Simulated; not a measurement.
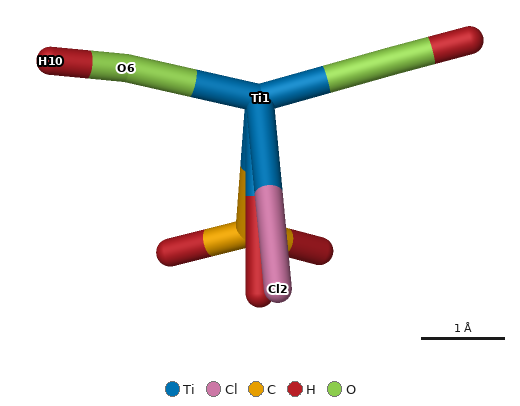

**Figure 1.** The starting structure (stick view, seen at a tilt; atoms are numbered from 1 in the order of the input). Sticks mark near contacts. Bond lengths as drawn: Cl–Ti 2.88 Å, C–H 1.09 Å, C–Ti 2.02 Å, H–O 0.96 Å, H–Ti 2.36 Å and O–Ti 1.68 Å.

**Run report: CH5ClO2Ti, geometry relaxation**

CH5ClO2Ti, computed with RKS PBE-D4/def2-SVP.

The input holds or restrains some coordinates. It belongs to a series of runs on one base structure; here: pulled along the bonds that form and break, towards end A. Figures and captions count atoms from 1; the log counts them from 0 in places.

What the program printed:
```
The last accepted step is kept in [file] (removed where the run ends without a failure and the disk answers)
Engine: dft, aarch64-unknown-linux-gnu
Functional definition: PBE
  parameter kappa = 0.804
  parameter beta = 0.06672455060314922
  exchange = pbe_x(kappa = kappa, mu = beta*pi^2/3)
  correlation = pbe_c(beta = beta)
1309 factors; their error is unknown
mean field evaluation 1: about -40803.0372 eV, gradient 1.0e2 eV
mean field evaluation 2: about -40382.9320 eV, gradient 4.3e2 eV
mean field evaluation 4: about -40688.1590 eV, gradient 2.6e2 eV
mean field evaluation 8: about -40824.7083 eV, gradient 2.4e-1 eV
mean field -40824.70865404 eV, -1500.2803710546 hartree, gradient 1.5e-5 eV, S^2 0.000000; 0 other end points of the search recorded, 0 dependent functions left out
the calculation of the forces begins
reference -40824.70872090 eV, -1500.2803735115 hartree; 33, 33 occupied and 83, 83 virtual orbitals, 1309 factors
relax step   1: F+E_penalty+E_count = -40824.94966195 eV  Δ(F+E_penalty+E_count) = +0.000e0 eV  max|allowed force component| = 4.943e0 eV/Å  E_restraint = 13.76316501 eV  max|allowed force component, restraints' pulls added| = 2.787e1 eV/Å  Δτ_max = 0.0000 Å  (49 SCF iters, accepted)
  distance H 3 - Cl 1 = 1.7650 Å
  distance Ti 0 - Cl 1 = 2.8820 Å
  distance H 3 - C 2 = 1.3873 Å
these checks for a lower state are left out or cut short: starts, cluster_reference, orbital_swaps, neighbouring_geometries, increment
1309 factors; their error is unknown
mean field evaluation 16: about -40825.6951 eV, gradient 1.7e-1 eV
mean field -40825.69532690 eV, -1500.3166306132 hartree, gradient 9.0e-6 eV, S^2 0.000000; 0 other end points of the search recorded, 0 dependent functions left out
the calculation of the forces begins
reference -40825.69540575 eV, -1500.3166335109 hartree; 33, 33 occupied and 83, 83 virtual orbitals, 1309 factors
relax step   2: F+E_penalty+E_count = -40825.92536256 eV  Δ(F+E_penalty+E_count) = -9.757e-1 eV  max|allowed force component| = 4.288e0 eV/Å  E_restraint = 5.17733730 eV  max|allowed force component, restraints' pulls added| = 1.626e1 eV/Å  Δτ_max = 0.1950 Å  (43 SCF iters, accepted)
  distance H 3 - Cl 1 = 2.0901 Å
  distance Ti 0 - Cl 1 = 2.8135 Å
  distance H 3 - C 2 = 1.1973 Å
these checks for a lower state are left out or cut short: starts, cluster_reference, orbital_swaps, neighbouring_geometries, increment
1309 factors; their error is unknown
mean field -40826.40455283 eV, -1500.3426941856 hartree, gradient 2.7e-5 eV, S^2 0.000000; 0 other end points of the search recorded, 0 dependent functions left out
the calculation of the forces begins
reference -40826.40463928 eV, -1500.3426973625 hartree; 33, 33 occupied and 83, 83 virtual orbitals, 1309 factors
relax step   3: F+E_penalty+E_count = -40826.63091526 eV  Δ(F+E_penalty+E_count) = -7.056e-1 eV  max|allowed force component| = 3.280e0 eV/Å  E_restraint = 0.62670121 eV  max|allowed force component, restraints' pulls added| = 4.888e0 eV/Å  Δτ_max = 0.1950 Å  (37 SCF iters, accepted)
  distance H 3 - Cl 1 = 2.4347 Å
  distance Ti 0 - Cl 1 = 2.6772 Å
  distance H 3 - C 2 = 1.0515 Å
these checks for a lower state are left out or cut short: starts, cluster_reference, orbital_swaps, neighbouring_geometries, increment
1309 factors; their error is unknown
mean field evaluation 32: about -40827.1189 eV, gradient 2.3e-2 eV
mean field -40827.07264372 eV, -1500.3672460728 hartree, gradient 2.2e-5 eV, S^2 0.000000; 0 other end points of the search recorded, 0 dependent functions left out
the calculation of the forces begins
reference -40827.07273552 eV, -1500.3672494466 hartree; 33, 33 occupied and 83, 83 virtual orbitals, 1309 factors
relax step   4: F+E_penalty+E_count = -40827.29555394 eV  Δ(F+E_penalty+E_count) = -6.646e-1 eV  max|allowed force component| = 2.154e0 eV/Å  E_restraint = 0.10864043 eV  max|allowed force component, restraints' pulls added| = 7.977e-1 eV/Å  Δτ_max = 0.1940 Å  (39 SCF iters, accepted)
  distance H 3 - Cl 1 = 2.6690 Å
  distance Ti 0 - Cl 1 = 2.5515 Å
  distance H 3 - C 2 = 1.1020 Å
these checks for a lower state are left out or cut short: starts, cluster_reference, orbital_swaps, neighbouring_geometries, increment
1309 factors; their error is unknown
mean field -40827.16116085 eV, -1500.3704990175 hartree, gradient 2.3e-5 eV, S^2 0.000000; 0 other end points of the search recorded, 0 dependent functions left out
the calculation of the forces begins
reference -40827.16125390 eV, -1500.3705024371 hartree; 33, 33 occupied and 83, 83 virtual orbitals, 1309 factors
relax step   5: F+E_penalty+E_count = -40827.38325016 eV  Δ(F+E_penalty+E_count) = -8.770e-2 eV  max|allowed force component| = 1.919e0 eV/Å  E_restraint = 0.09735710 eV  max|allowed force component, restraints' pulls added| = 2.577e-1 eV/Å  Δτ_max = 0.1504 Å  (40 SCF iters, accepted)
  distance H 3 - Cl 1 = 2.6494 Å
  distance Ti 0 - Cl 1 = 2.5463 Å
  distance H 3 - C 2 = 1.0960 Å
these checks for a lower state are left out or cut short: starts, cluster_reference, orbital_swaps, neighbouring_geometries, increment
1309 factors; their error is unknown
mean field -40827.20037467 eV, -1500.3719400986 hartree, gradient 2.3e-5 eV, S^2 0.000000; 0 other end points of the search recorded, 0 dependent functions left out
the calculation of the forces begins
reference -40827.20046860 eV, -1500.3719435507 hartree; 33, 33 occupied and 83, 83 virtual orbitals, 1309 factors
relax step   6: F+E_penalty+E_count = -40827.42157907 eV  Δ(F+E_penalty+E_count) = -3.833e-2 eV  max|allowed force component| = 1.931e0 eV/Å  E_restraint = 0.10297914 eV  max|allowed force component, restraints' pulls added| = 4.455e-1 eV/Å  Δτ_max = 0.1951 Å  (39 SCF iters, accepted)
  distance H 3 - Cl 1 = 2.6441 Å
  distance Ti 0 - Cl 1 = 2.5431 Å
  distance H 3 - C 2 = 1.0974 Å
these checks for a lower state are left out or cut short: starts, cluster_reference, orbital_swaps, neighbouring_geometries, increment
1309 factors; their error is unknown
mean field -40827.23806281 eV, -1500.3733251122 hartree, gradient 2.3e-5 eV, S^2 0.000000; 0 other end points of the search recorded, 0 dependent functions left out
the calculation of the forces begins
reference -40827.23815714 eV, -1500.3733285790 hartree; 33, 33 occupied and 83, 83 virtual orbitals, 1309 factors
relax step   7: F+E_penalty+E_count = -40827.45938226 eV  Δ(F+E_penalty+E_count) = -3.780e-2 eV  max|allowed force component| = 1.933e0 eV/Å  E_restraint = 0.09464904 eV  max|allowed force component, restraints' pulls added| = 3.123e-1 eV/Å  Δτ_max = 0.2000 Å  (38 SCF iters, accepted)
  distance H 3 - Cl 1 = 2.6432 Å
  distance Ti 0 - Cl 1 = 2.5466 Å
  distance H 3 - C 2 = 1.0973 Å
these checks for a lower state are left out or cut short: starts, cluster_reference, orbital_swaps, neighbouring_geometries, increment
1309 factors; their error is unknown
mean field evaluation 64: about -40827.3060 eV, gradient 3.4e-3 eV
mean field -40827.25946609 eV, -1500.3741116684 hartree, gradient 2.2e-5 eV, S^2 0.000000; 0 other end points of the search recorded, 0 dependent functions left out
the calculation of the forces begins
reference -40827.25956167 eV, -1500.3741151808 hartree; 33, 33 occupied and 83, 83 virtual orbitals, 1309 factors
relax step   8: F+E_penalty+E_count = -40827.48106096 eV  Δ(F+E_penalty+E_count) = -2.168e-2 eV  max|allowed force component| = 2.024e0 eV/Å  E_restraint = 0.09447445 eV  max|allowed force component, restraints' pulls added| = 5.515e-2 eV/Å  Δτ_max = 0.1594 Å  (40 SCF iters, accepted)
  distance H 3 - Cl 1 = 2.6434 Å
  distance Ti 0 - Cl 1 = 2.5468 Å
  distance H 3 - C 2 = 1.0975 Å
```

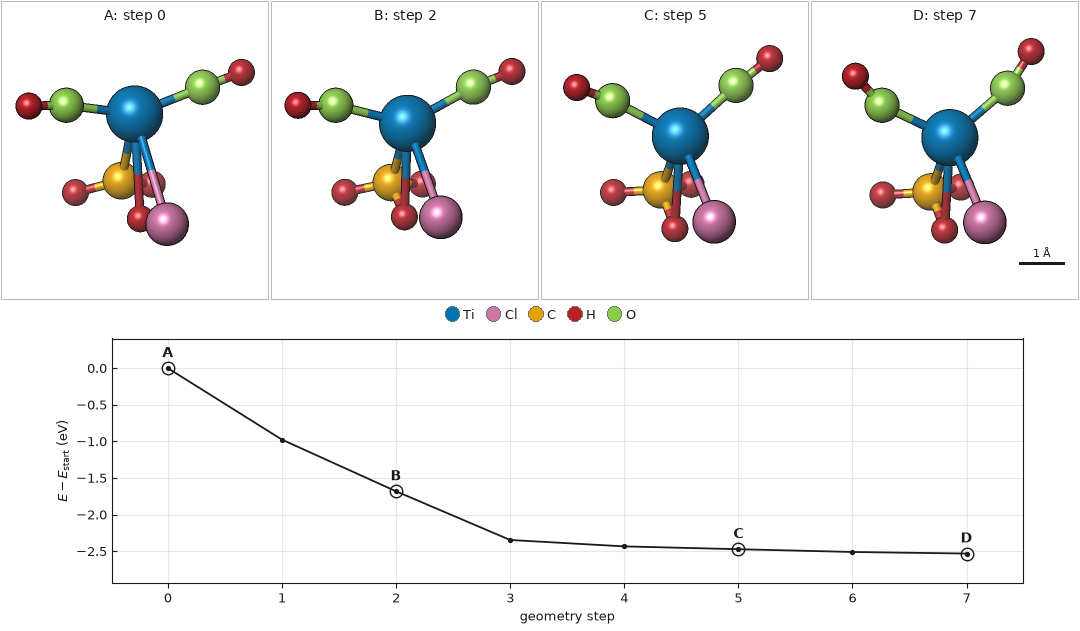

**Figure 2.** Frames of the restrained relaxation (ball-and-stick view, seen at a tilt) above the curves, on which the letters mark them (the first geometry is step 0 here and step 1 in the log).

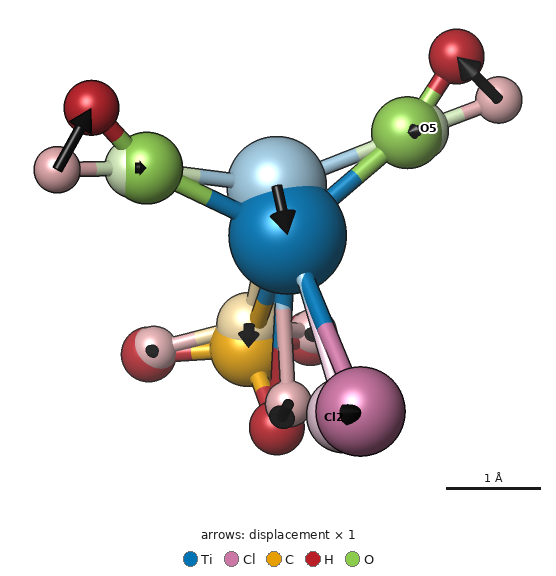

**Figure 3.** Start (faint) and end (solid) with the displacements as black arrows, at true length (ball-and-stick view, seen at a tilt). The two geometries are laid on each other by the best rigid fit. The energy falls by 2.531 eV in 7 geometry steps. Largest force component: 4.9 eV/Å at the start, 2 eV/Å at the end. The atom that moves furthest after the best rigid fit is H10 (0.76 Å). Largest moves by element: H 0.76 Å, Ti 0.56 Å, Cl 0.38 Å, C 0.27 Å, O 0.14 Å. Distances before and after: Ti1–Cl2 2.882 → 2.547 Å, C3–H4 1.387 → 1.097 Å, Ti1–H4 2.357 → 2.272 Å, Ti1–O5 1.681 → 1.760 Å. Among the angles that change: O5–Ti1–O6 151.2° → 117.1°, Cl2–Ti1–H4 37.7° → 66.3°, Cl2–Ti1–C3 73.6° → 95.1°. (Atoms are counted from 1 in the order of the input.)

```
1309 factors; their error is unknown
mean field -40827.25946609 eV, -1500.3741116684 hartree, gradient 2.2e-5 eV, S^2 0.000000; 1 other end points of the search recorded, 0 dependent functions left out
the calculation of the forces begins
reference -40827.25956167 eV, -1500.3741151808 hartree; 33, 33 occupied and 83, 83 virtual orbitals, 1309 factors
Total energy: -40827.48115653 eV, -1500.3822586419 hartree
Atom 0 at    -0.074362     0.211624     0.515495 Å, force     2.024055     0.534306     0.743596 eV/Å
Atom 1 at     2.249183     0.780646     1.389229 Å, force    -1.905958    -0.328181    -0.420377 eV/Å
Atom 2 at     0.573268    -0.469077    -1.291093 Å, force    -0.767388    -0.141595    -0.208337 eV/Å
Atom 3 at     1.595797    -0.262402    -0.950181 Å, force     0.689351    -0.012325    -0.116771 eV/Å
Atom 4 at    -1.091393     1.618273     0.227136 Å, force    -0.012450    -0.051595     0.007281 eV/Å
Atom 5 at    -0.802459    -1.140608     1.368942 Å, force    -0.035479     0.017223    -0.055153 eV/Å
Atom 6 at     0.309106     0.156038    -2.164485 Å, force    -0.004951    -0.005823     0.012028 eV/Å
Atom 7 at     0.420291    -1.548419    -1.476069 Å, force     0.008393    -0.000765    -0.007716 eV/Å
Atom 8 at    -1.803822     2.259583     0.382506 Å, force     0.019945    -0.044252     0.029898 eV/Å
Atom 9 at    -1.375710    -1.605657     1.998621 Å, force    -0.015517     0.033006     0.015550 eV/Å
Dipole moment:    -1.079580    -0.094272     0.038266 e Å
```

Trajectory as extended XYZ (Å, eV, eV/Å), 8 frames, from step=1 to step=8:
```
10
Properties=species:S:1:pos:R:3:forces:R:3 step=1 energy=-40824.94966
Ti   -0.6311    0.1684    0.5290    4.9430  -0.3563  -1.9915
Cl    2.1679    0.5869    1.0733   -0.7519   0.1812   0.5692
C     0.3654   -0.4195   -1.1279    0.5665   0.4958   1.2489
H     1.5108   -0.0755   -0.4249   -2.1607  -0.5094  -1.0141
O    -1.1208    1.7288    0.1417   -1.4467   2.7658  -0.5446
O    -0.8195   -1.2636    1.3851   -0.9168  -2.5629   1.6936
H     0.2912    0.2008   -2.0243    0.0152   0.4096  -0.3475
H     0.4037   -1.4825   -1.3754    0.0911  -0.5556   0.0167
H    -1.3917    2.6185   -0.0905   -0.2429   0.6762  -0.0590
H    -0.7760   -2.0623    1.9140   -0.0969  -0.5444   0.4285
10
Properties=species:S:1:pos:R:3:forces:R:3 step=2 energy=-40825.92536
Ti   -0.5359    0.1795    0.5355    4.2877   0.3141  -0.3110
Cl    2.1565    0.6418    1.2086   -1.4816   0.0473   0.3435
C     0.3834   -0.4162   -1.1216    0.8908  -0.0365  -0.1532
H     1.4166   -0.1453   -0.5807   -1.3757  -0.3208  -0.6656
O    -1.1190    1.7410    0.1382   -0.9064   1.0649  -0.1935
O    -0.8157   -1.2741    1.3917   -0.7862  -1.0662   0.6880
H     0.2913    0.2038   -2.0251   -0.1097   0.2177  -0.1514
H     0.4043   -1.4856   -1.3740   -0.0912  -0.3050   0.0286
H    -1.3997    2.6264   -0.0919   -0.3174   0.7086  -0.0743
H    -0.7820   -2.0713    1.9193   -0.1103  -0.6243   0.4888
10
Properties=species:S:1:pos:R:3:forces:R:3 step=3 energy=-40826.63092
Ti   -0.3938    0.2081    0.5725    3.2801   0.5790   0.5485
Cl    2.1127    0.7058    1.3706   -2.0061  -0.1776  -0.1472
C     0.4001   -0.4270   -1.1493   -1.7763  -0.5947  -1.2463
H     1.3496   -0.2178   -0.7489    2.2371   0.4915   0.8720
O    -1.1200    1.7450    0.1419   -0.3043  -0.0978   0.1176
O    -0.8176   -1.2758    1.3961   -0.4463   0.0411   0.0451
H     0.2816    0.2049   -2.0353   -0.3037   0.1739  -0.3218
H     0.3939   -1.4958   -1.3808   -0.3051  -0.4217  -0.1229
H    -1.4130    2.6318   -0.0922   -0.2500   0.3270  -0.0129
H    -0.7937   -2.0792    1.9256   -0.1255  -0.3209   0.2679
10
Properties=species:S:1:pos:R:3:forces:R:3 step=4 energy=-40827.29555
Ti   -0.2349    0.2314    0.5940    2.1542   0.4851   0.7356
Cl    2.0828    0.7797    1.5092   -1.9538  -0.3320  -0.4896
C     0.4499   -0.4423   -1.1932   -0.4499  -0.3148  -0.6382
H     1.4894   -0.2574   -0.8774    0.4812   0.0176  -0.0477
O    -1.1149    1.7149    0.1718    0.0421  -0.3412   0.1833
O    -0.8305   -1.2409    1.3860   -0.0796   0.3454  -0.0764
H     0.2064    0.1956   -2.0737   -0.0066  -0.1589   0.2176
H     0.3141   -1.5287   -1.4062   -0.0537   0.3003   0.0701
H    -1.4786    2.5897   -0.0456   -0.0534  -0.1562   0.0963
H    -0.8837   -2.0420    1.9351   -0.0807   0.1547  -0.0510
10
Properties=species:S:1:pos:R:3:forces:R:3 step=5 energy=-40827.38325
Ti   -0.1744    0.2203    0.5589    1.9082   0.5490   0.9296
Cl    2.1352    0.7833    1.4711   -1.9195  -0.3522  -0.4859
C     0.4937   -0.4553   -1.2347   -0.7692  -0.2010  -0.3616
H     1.5131   -0.2539   -0.8862    0.7392   0.0152  -0.0681
O    -1.1308    1.6663    0.2190    0.0333  -0.0960   0.0022
O    -0.8688   -1.1805    1.3840    0.0108   0.0836  -0.0462
H     0.2426    0.1783   -2.1070    0.0024  -0.0362   0.0306
H     0.3489   -1.5345   -1.4343   -0.0067   0.0538   0.0007
H    -1.5616    2.5258    0.0611    0.0341  -0.2577   0.1130
H    -0.9980   -1.9499    1.9682   -0.0327   0.2417  -0.1144
10
Properties=species:S:1:pos:R:3:forces:R:3 step=6 energy=-40827.42158
Ti   -0.0929    0.2310    0.5657    1.6740   0.3972   0.7921
Cl    2.2426    0.7693    1.4160   -1.9313  -0.3103  -0.3841
C     0.5390   -0.4535   -1.2439   -0.7070  -0.1126  -0.2332
H     1.5707   -0.2540   -0.9276    0.6613  -0.0165  -0.1260
O    -1.1527    1.5958    0.2556   -0.0162   0.3698  -0.0956
O    -0.9101   -1.1135    1.3531    0.0714  -0.3164   0.2638
H     0.2600    0.1716   -2.1110   -0.0087   0.0261  -0.0246
H     0.3754   -1.5287   -1.4351   -0.0031  -0.0449   0.0048
H    -1.6790    2.4137    0.1533    0.1787  -0.4014   0.1023
H    -1.1531   -1.8317    1.9739    0.0809   0.4092  -0.2994
10
Properties=species:S:1:pos:R:3:forces:R:3 step=7 energy=-40827.45938
Ti   -0.1016    0.2077    0.5231    1.9329   0.4670   0.7388
Cl    2.2203    0.7613    1.4105   -1.9215  -0.3254  -0.4080
C     0.5662   -0.4585   -1.2823   -0.7424  -0.1662  -0.2964
H     1.5915   -0.2618   -0.9443    0.6625  -0.0004  -0.0937
O    -1.1243    1.6057    0.2432   -0.0633   0.2321  -0.0464
O    -0.8743   -1.1479    1.3299   -0.0660  -0.2474   0.3123
H     0.3123    0.1601   -2.1628   -0.0131   0.0391   0.0174
H     0.4118   -1.5359   -1.4794   -0.0069  -0.0108   0.0321
H    -1.7532    2.3485    0.3013    0.1209  -0.2501   0.0418
H    -1.2488   -1.6792    2.0611    0.0968   0.2620  -0.2979
10
Properties=species:S:1:pos:R:3:forces:R:3 step=8 energy=-40827.48106
Ti   -0.0744    0.2116    0.5155    2.0241   0.5343   0.7436
Cl    2.2492    0.7806    1.3892   -1.9060  -0.3282  -0.4204
C     0.5733   -0.4691   -1.2911   -0.7674  -0.1416  -0.2083
H     1.5958   -0.2624   -0.9502    0.6894  -0.0123  -0.1168
O    -1.0914    1.6183    0.2271   -0.0124  -0.0516   0.0073
O    -0.8025   -1.1406    1.3689   -0.0355   0.0172  -0.0552
H     0.3091    0.1560   -2.1645   -0.0050  -0.0058   0.0120
H     0.4203   -1.5484   -1.4761    0.0084  -0.0008  -0.0077
H    -1.8038    2.2596    0.3825    0.0199  -0.0443   0.0299
H    -1.3757   -1.6057    1.9986   -0.0155   0.0330   0.0155
```

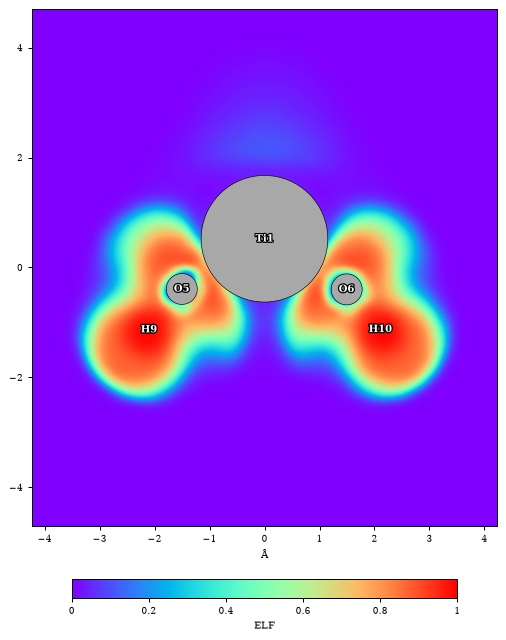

**Figure 4.** ELF on the plane of atoms O5, Ti1 and O6. Grey discs, where drawn, cover atomic cores. Atoms in the plane: Ti, O and H. Ti–O (1.76 Å): the ELF peaks at about 0.80 in the valence shell of O, 0.5 Å from its nucleus, and drops to about 0.20 between the two atoms.

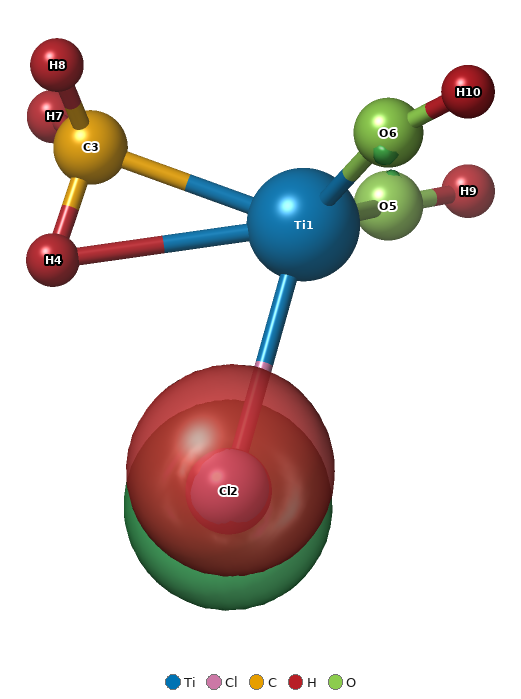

**Figure 5.** The HOMO−1 at ±0.2 Å⁻³ᐟ² (green and red are the two phases), seen from the side. Its energy is −6.09 eV.

The run was set up as follows.

Input file:
```yaml
crystal:
  periodic: [false, false, false]
  atoms:
    - { symbol: Ti, position_ang: [-0.6311, 0.1684, 0.529] }
    - { symbol: Cl, position_ang: [2.1679, 0.5869, 1.0733] }
    - { symbol: C, position_ang: [0.3654, -0.4195, -1.1279] }
    - { symbol: H, position_ang: [1.5108, -0.0755, -0.4249] }
    - { symbol: O, position_ang: [-1.1208, 1.7288, 0.1417] }
    - { symbol: O, position_ang: [-0.8195, -1.2636, 1.3851] }
    - { symbol: H, position_ang: [0.2912, 0.2008, -2.0243] }
    - { symbol: H, position_ang: [0.4037, -1.4825, -1.3754] }
    - { symbol: H, position_ang: [-1.3917, 2.6185, -0.0905] }
    - { symbol: H, position_ang: [-0.776, -2.0623, 1.914] }
basis:
  gaussian: { orbitals: def2-SVP }
hamiltonian:
  xc: pbe
  dispersion: d4
relax:
  f_tol: 0.15
  max_steps: 25
  restrain:
    - { distance: [3, 1], at: 2.63, k: 30.0 }
    - { distance: [0, 1], at: 2.62, k: 30.0 }
    - { distance: [3, 2], at: 1.07, k: 30.0 }
output:
  orbitals: {}
```

Launched with:
```bash
dft run input.yaml --threads 2 --pin off --max-ram 3072MiB --backend cpu --events-out ev --progress --plain --runs-dir out
```

Results in brief:

```tsv
quantity	value
outcome	converged under the restraints of the input
total energy	−40827.4812 eV
mean-field energy	−40827.2596 eV
largest force (length of the vector) at the end, held atoms and coordinates included	2.222 eV/Å
hardware	2 threads of Arm Neoverse V2, 24 GiB of memory available, shared host
wall time	26 s (CPU time 51 s)
peak memory	0.17 GiB
```
